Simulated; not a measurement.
## CH₄O: geometry relaxation (part 2 of 2)

CH₄O (disordered cell, 36 atoms in the cell); DFT PBE-D3(BJ), scalar-relativistic, plane waves, PAW, no spin polarisation; cutoff 420 eV, 1×1×1 k-mesh, Fermi–Dirac smearing of 0.02 eV. It belongs to a series of runs on one base structure; here: start relaxed.

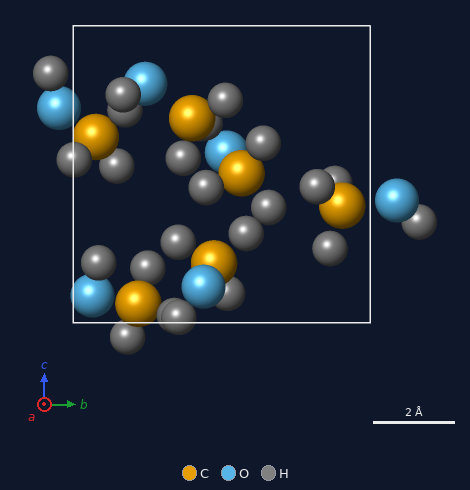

*The geometry at step 6 of the log (spheres-only view of the cell of the calculation, along the a axis).*

```
Free energy (F): -5293.749866 eV
Harris-Foulkes:  -5293.749866 eV  (|F-HF|=2.12e-9)
Internal energy: -5293.749866 eV  (E = F + TS)
E sigma→0 (E₀):  -5293.749866 eV
Fermi energy:    0.122961 eV
--- Per-component energies (eV) ---
  E_band       = -767.242043
  E_kinetic    = 1929.351903
  E_local      = -6729.763406  (includes V_loc(G=0)·N_el)
  E_nonlocal   = 491.665201
  E_hartree    = 2504.758405
  E_xc         = -942.330000
  E_vxc        = -1193.608126  (∫ρ·V_xc dr)
  E_paw        = -1560.190141  (= ΣΔE_a)
  E_vpaw       = -274.386266  (= ΣTr[D̂ρ^β])
  E_aug_tail   = -0.017490  (compensation charges beyond the density's cutoff)
  E_ewald      = -985.967820
  E_disp       = -1.256518  (pairwise vdW)
  E_smearing   = -0.000000  (= −TS)
  E_closure    = -0.000000  (closes the sum)
  Σ components = -5293.749866   (vs F -5293.749866, Δ=0.00e0)
--- Forces (eV/Å), atoms counted from 1 ---
  atom   1  C     -0.03566534    -0.00803579    -0.04303648
  atom   2  O     -0.07132617    -0.10354305    -0.14134136
  atom   3  H     -0.01364011    -0.02105601    -0.05124984
  atom   4  H      0.03875105     0.03207692     0.14121504
  atom   5  H     -0.00167929    -0.03688600     0.07914980
  atom   6  H      0.05004678     0.08214910    -0.03501373
  atom   7  C     -0.01681371    -0.09545321     0.06017468
  atom   8  O      0.11338374    -0.01890059    -0.19835236
  atom   9  H     -0.01844060     0.03576977    -0.03017129
  atom  10  H     -0.05686759     0.04566028     0.10931174
  atom  11  H     -0.01752475     0.04054680    -0.01606812
  atom  12  H      0.00733055     0.02458745     0.08501042
  atom  13  C     -0.00390342    -0.03043018    -0.03469303
  atom  14  O      0.09760270    -0.00986585    -0.01640229
  atom  15  H     -0.00036739     0.00756342     0.01525552
  atom  16  H     -0.01912672     0.03127969    -0.03618067
  atom  17  H     -0.06721331    -0.01100992     0.01698212
[...]
  atom  18  H     -0.03305462     0.01308145     0.02262358
  atom  19  C     -0.01200078     0.00101505     0.10108206
  atom  20  O      0.03080443     0.01612683    -0.05493604
  atom  21  H      0.03414081    -0.02727612     0.03780799
  atom  22  H     -0.01647481     0.00446354    -0.03302216
  atom  23  H      0.00039892     0.01517956    -0.05658459
  atom  24  H     -0.00672900     0.01008497    -0.00101127
  atom  25  C     -0.01605081    -0.00746070    -0.12077669
  atom  26  O      0.12133895     0.03064316     0.19906377
  atom  27  H      0.01855572     0.02803495     0.03851146
  atom  28  H     -0.08850467    -0.00270930    -0.11248737
  atom  29  H      0.01970336    -0.02481917    -0.00940347
  atom  30  H     -0.02229826    -0.02925953     0.01881480
  atom  31  C     -0.05196265    -0.11297669    -0.06235774
  atom  32  O     -0.03782798     0.07009133     0.05035885
  atom  33  H     -0.02038767     0.06537846    -0.01099834
  atom  34  H      0.02927406    -0.00924353     0.03031572
  atom  35  H      0.07560588     0.00915312    -0.02277450
  atom  36  H     -0.00909355    -0.01403019     0.08120321
  max |Σ_I F_I| component: 7.00e-5 eV/Å
--- Relaxed structure (11 steps of the walk, 11 accepted, 0 SCFs on fresh bases) ---
  F+E_penalty+E_count = -5293.74986612 eV   max|allowed force component| = 1.991e-1 eV/Å
  atoms:
    - { symbol: C, position: [0.6209953251438527, 0.4272498492650062, 0.18720178429603462] }
    - { symbol: O, position: [0.7828791952700318, 0.32637340908780815, 0.156837534869798] }
    - { symbol: H, position: [0.6509205594418458, 0.5398480385420861, 0.2800144745511829] }
    - { symbol: H, position: [0.7807801316937739, 0.2827229927235465, 0.029588718865632975] }
    - { symbol: H, position: [0.5677409009135661, 0.4838640748328815, 0.05983724252881924] }
    - { symbol: H, position: [0.5152680129899665, 0.3416853362282835, 0.24962644869292921] }
    - { symbol: C, position: [0.7168830379193817, 0.42589136836123065, 0.6971667411117652] }
    - { symbol: O, position: [0.7668661620815072, 0.259893292918279, 0.7856456213856451] }
    - { symbol: H, position: [0.5715815602185947, 0.4515575608003971, 0.718786041296709] }
    - { symbol: H, position: [0.8183175465939434, 0.1816827536883065, 0.6896039314986214] }
    - { symbol: H, position: [0.7959963181936733, 0.5393560457699338, 0.7521580033533154] }
    - { symbol: H, position: [0.7444938265333144, 0.41683919920045265, 0.5516775528041403] }
    - { symbol: C, position: [0.26321786427459964, 0.585372568185922, 0.501938657415833] }
    - { symbol: O, position: [0.09305495817741913, 0.515937105374545, 0.5613889185319787] }
    - { symbol: H, position: [0.2352631092444947, 0.6730767139239231, 0.38504736092178926] }
    - { symbol: H, position: [0.11611368809300371, 0.421479883078823, 0.6500611747684427] }
    - { symbol: H, position: [0.3307001963251064, 0.6673563033901364, 0.6068858686372669] }
    - { symbol: H, position: [0.3551187254047754, 0.47624244480736483, 0.45761880961556645] }
    - { symbol: C, position: [0.30849455964726397, 0.0682485572093287, 0.6131562247257044] }
    - { symbol: O, position: [0.20249868296879667, -0.037712212130021766, 0.7333714569192605] }
    - { symbol: H, position: [0.2211545404892875, 0.10785808670481681, 0.49886485565579797] }
    - { symbol: H, position: [0.25147525404595544, -0.024695471081660092, 0.8566511288088081] }
    - { symbol: H, position: [0.3612077814218, 0.19152076694816583, 0.6795028560463154] }
    - { symbol: H, position: [0.4274001759594069, -0.007391771111264259, 0.5611695069288339] }
    - { symbol: C, position: [0.1842433708258039, 0.22947251487480186, 0.09010780541413232] }
    - { symbol: O, position: [0.26663841613134087, 0.05259023498022921, 0.08871613626304907] }
    - { symbol: H, position: [0.0783235087128802, 0.2256694370148233, -0.01393199321494312] }
    - { symbol: H, position: [0.35386747856359846, 0.04564176007118892, 0.18751074518998007] }
    - { symbol: H, position: [0.12205006646488059, 0.2615025624791423, 0.22112685249281147] }
    - { symbol: H, position: [0.282422002544269, 0.3361211958235262, 0.05398792404444728] }
    - { symbol: C, position: [0.8423459844663471, 0.9216667437209495, 0.40575954270920567] }
    - { symbol: O, position: [0.8811379520311283, 1.1058261302059917, 0.44937278969777816] }
    - { symbol: H, position: [0.9206217612629237, 0.834180588337021, 0.49719013041585564] }
    - { symbol: H, position: [0.8434430406723963, 1.1818598939562928, 0.34554302246552293] }
    - { symbol: H, position: [0.6964534564373386, 0.890117016644433, 0.42358421149256137] }
    - { symbol: H, position: [0.8809664488417338, 0.8908223251733094, 0.2645971187994104] }
```

### Trajectory as extended XYZ (Å, eV, eV/Å), 3 of the 11 frames kept, from step=1 to step=11
```
36
Lattice="7.3803 0.0000 0.0000 0.0000 7.3803 0.0000 0.0000 0.0000 7.3803" Properties=species:S:1:pos:R:3:forces:R:3 step=1 energy=-5292.14375
C     4.5693    3.7745    1.7384    0.2552  -0.0737  -0.4873
O     5.8544    3.7189    1.1300   -0.0181  -0.1136  -0.0790
H     4.5462    4.6957    2.3197   -0.0718   0.0745   0.1614
H     5.8925    2.9027    0.6072    0.0094   0.0305  -0.0607
H     3.7601    3.8089    0.9989   -0.1685   0.0264  -0.1621
H     4.3930    2.9305    2.4163    0.0378  -0.0537  -0.1717
C     5.2043    2.8612    4.7199    0.0823   0.0382   0.1129
O     4.9492    1.6733    5.4605    0.2411  -0.1050   0.3778
H     4.2437    3.1836    4.3195    0.1559   0.0155   0.2182
H     5.7960    1.3715    5.8251    0.0121  -0.1792  -0.0982
H     5.6072    3.6648    5.3482    0.1068   0.1846   0.0821
H     5.8909    2.6896    3.8820    0.1792   0.0830   0.0792
C     2.2085    4.0709    3.6914   -0.6545  -0.0004  -0.0142
O     0.8652    3.7152    3.9978    0.0451  -0.0258   0.1030
H     2.1553    4.7876    2.8725    0.0228   0.1917  -0.1575
H     0.8937    3.0760    4.7269    0.0020   0.0147  -0.0193
H     2.7163    4.5473    4.5387    0.1062   0.0592   0.1269
H     2.8022    3.2095    3.3623   -0.2597  -0.1296   0.0050
C     2.1457    0.5313    4.9589   -0.0366   0.0282   0.1937
O     1.4662   -0.6283    5.4260   -0.0894  -0.0349  -0.1889
H     1.3781    1.1984    4.5680   -0.2142  -0.0036  -0.3074
H     2.1362   -1.2347    5.7785   -0.0911   0.1440   0.1816
H     2.6825    1.0507    5.7620    0.1372  -0.1634  -0.1202
H     2.8523    0.3026    4.1519    0.1314  -0.0548  -0.1977
C     1.2372    1.6611    0.3428   -0.0936   0.0255   0.3381
O     2.0857    0.5560    0.6318    0.1619  -0.0032   0.1655
H     0.5757    1.3365   -0.4597   -0.1357  -0.1352  -0.1992
H     2.6829    0.8280    1.3461   -0.0906  -0.0102   0.0621
H     0.6236    1.9509    1.2043    0.0140  -0.0156   0.1248
H     1.7989    2.5377   -0.0020    0.1505   0.1960  -0.1093
C     6.3268    6.6541    2.8867    0.1252  -0.1753  -0.0620
O     6.7393    8.0130    2.7980   -0.1360   0.2800  -0.0358
H     7.2333    6.0690    3.0382    0.0471  -0.1691   0.0660
H     5.9426    8.5496    2.6626    0.0982  -0.0050   0.0486
H     5.6531    6.4783    3.7341   -0.0831   0.0200   0.2086
H     5.8377    6.3070    1.9684    0.0206   0.0385  -0.1848
36
Lattice="7.3803 0.0000 0.0000 0.0000 7.3803 0.0000 0.0000 0.0000 7.3803" Properties=species:S:1:pos:R:3:forces:R:3 step=6 energy=-5293.22013
C     4.5464    3.5023    1.4781    0.1368   0.0258  -0.0799
O     5.8218    3.2407    0.8997   -0.3549  -0.2357   0.0582
H     4.6764    4.3018    2.2205   -0.0456  -0.0599  -0.0318
H     5.6617    2.6292    0.1383    0.0963   0.0512   0.0280
H     3.7948    3.8379    0.7342    0.1425  -0.0608   0.0943
H     4.1371    2.6130    2.0031    0.0121   0.1021  -0.0539
C     5.3642    2.9586    5.0850   -0.0516   0.1914  -0.1813
O     5.3638    1.7964    5.9412    0.5891  -0.1683  -0.2142
H     4.3180    3.2835    4.9733    0.1247  -0.0307   0.0313
H     6.1331    1.2447    5.6682   -0.4565   0.1845   0.0835
H     5.9502    3.7848    5.5289   -0.1228  -0.1265  -0.0582
H     5.7848    2.7388    4.0899   -0.1064  -0.0173   0.3034
C     2.0206    4.1875    3.7177   -0.0125   0.0712   0.0126
O     0.7479    3.8188    4.2339    0.0634  -0.0103   0.0057
H     1.8443    4.8602    2.8676    0.0000  -0.0308   0.0281
H     0.8990    3.1769    4.9451    0.0006   0.0083   0.0011
H     2.6307    4.7260    4.4645   -0.0440   0.0016  -0.0281
H     2.5820    3.3088    3.3626   -0.0003   0.0079  -0.0147
C     2.1794    0.5658    4.6188   -0.1206  -0.1493  -0.0580
O     1.3424   -0.3489    5.3391    0.3996   0.0452   0.3369
H     1.5254    1.0879    3.8966    0.1365  -0.1162   0.1674
H     1.7864   -0.5548    6.1971   -0.2084   0.2511  -0.4516
H     2.6694    1.2907    5.2935   -0.0197  -0.0942  -0.1359
H     2.9753    0.0295    4.0506   -0.1275   0.1233   0.1792
C     1.3197    1.6233    0.4775   -0.0897   0.0930  -0.0515
O     2.1605    0.4831    0.6798    0.0836  -0.0255   0.0396
H     0.6488    1.3549   -0.3484    0.0103   0.0578   0.0634
H     2.6710    0.6365    1.4923   -0.0529  -0.1022  -0.0750
H     0.7145    1.8586    1.3622    0.0273  -0.0056  -0.0133
H     1.8998    2.5166    0.1833    0.0102  -0.0304   0.0327
C     6.2726    6.6863    2.9148   -0.0478  -0.2882   0.0115
O     6.7027    8.0484    3.0412   -0.7936   0.3778  -0.4514
H     7.0559    6.0653    3.3843   -0.2638   0.1152  -0.1254
H     6.0787    8.6011    2.5057    0.6961  -0.3311   0.3804
H     5.3144    6.5042    3.4644    0.3302   0.0754  -0.2526
H     6.1523    6.3846    1.8475    0.0603   0.0993   0.4193
36
Lattice="7.3803 0.0000 0.0000 0.0000 7.3803 0.0000 0.0000 0.0000 7.3803" Properties=species:S:1:pos:R:3:forces:R:3 step=11 energy=-5293.74987
C     4.5831    3.1532    1.3816   -0.0357  -0.0080  -0.0430
O     5.7779    2.4087    1.1575   -0.0713  -0.1035  -0.1413
H     4.8040    3.9843    2.0666   -0.0136  -0.0211  -0.0512
H     5.7624    2.0866    0.2184    0.0388   0.0321   0.1412
H     4.1901    3.5711    0.4416   -0.0017  -0.0369   0.0791
H     3.8028    2.5217    1.8423    0.0500   0.0821  -0.0350
C     5.2908    3.1432    5.1453   -0.0168  -0.0955   0.0602
O     5.6597    1.9181    5.7983    0.1134  -0.0189  -0.1984
H     4.2185    3.3326    5.3049   -0.0184   0.0358  -0.0302
H     6.0394    1.3409    5.0895   -0.0569   0.0457   0.1093
H     5.8747    3.9806    5.5512   -0.0175   0.0405  -0.0161
H     5.4946    3.0764    4.0716    0.0073   0.0246   0.0850
C     1.9426    4.3202    3.7045   -0.0039  -0.0304  -0.0347
O     0.6868    3.8078    4.1432    0.0976  -0.0099  -0.0164
H     1.7363    4.9675    2.8418   -0.0004   0.0076   0.0153
H     0.8570    3.1107    4.7977   -0.0191   0.0313  -0.0362
H     2.4407    4.9253    4.4790   -0.0672  -0.0110   0.0170
H     2.6209    3.5148    3.3774   -0.0331   0.0131   0.0226
C     2.2768    0.5037    4.5253   -0.0120   0.0010   0.1011
O     1.4945   -0.2783    5.4125    0.0308   0.0161  -0.0549
H     1.6322    0.7960    3.6818    0.0341  -0.0273   0.0378
H     1.8560   -0.1823    6.3224   -0.0165   0.0045  -0.0330
H     2.6658    1.4135    5.0150    0.0004   0.0152  -0.0566
H     3.1544   -0.0546    4.1416   -0.0067   0.0101  -0.0010
C     1.3598    1.6936    0.6650   -0.0161  -0.0075  -0.1208
O     1.9679    0.3881    0.6548    0.1213   0.0306   0.1991
H     0.5781    1.6655   -0.1028    0.0186   0.0280   0.0385
H     2.6117    0.3369    1.3839   -0.0885  -0.0027  -0.1125
H     0.9008    1.9300    1.6320    0.0197  -0.0248  -0.0094
H     2.0844    2.4807    0.3984   -0.0223  -0.0293   0.0188
C     6.2168    6.8022    2.9946   -0.0520  -0.1130  -0.0624
O     6.5031    8.1614    3.3165   -0.0378   0.0701   0.0504
H     6.7945    6.1565    3.6694   -0.0204   0.0654  -0.0110
H     6.2249    8.7225    2.5502    0.0293  -0.0092   0.0303
H     5.1401    6.5694    3.1262    0.0756   0.0092  -0.0228
H     6.5018    6.5746    1.9528   -0.0091  -0.0140   0.0812
```

### Key numbers

- outcome: converged
- electrons treated: 84
- free energy: −5293.7499 eV
- Fermi energy: 0.123 eV
- final volume: 402.00 Å³
- largest force (length of the vector) at the end: 0.235 eV/Å
- hardware: 1 thread of Intel Xeon @ 2.50GHz (Skylake/Cascade Lake), 16 GiB of memory available, shared host
- wall time: 31 s
- peak memory: 0.47 GiB

### Notes

The input asks for low accuracy. The k-point mesh may be coarse for a cell of this size, so the results may not be converged.
